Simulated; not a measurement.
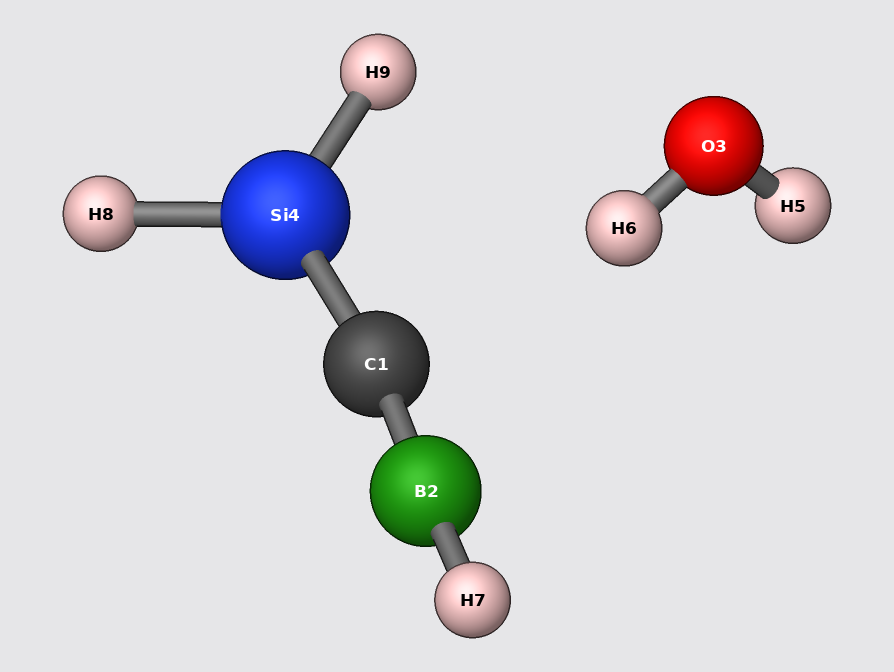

The questions are on Mulliken charges. The computed structure is the end point of a PBE0-D4/def2-TZVP optimisation. No frequency run is at hand to confirm it as a minimum. Properties computed with RKS PBE0-D4/def2-TZVP.

Give the Mulliken charges atom by atom.

| atom | value (e) |
| --- | --- |
| C1 | −0.13 |
| B2 | −0.24 |
| O3 | −0.64 |
| Si4 | 0.24 |
| H5 | 0.31 |
| H6 | 0.32 |
| H7 | 0.08 |
| H8 | 0.02 |
| H9 | 0.04 |

Mulliken values depend strongly on the basis set and can even reverse the polarity of a bond.

The PBE0-D4/def2-TZVP run behind this (9 atoms in its input) took 2.8 min of wall time on 2 threads of Arm Neoverse V1. The host was shared with other jobs. The program was a development build.
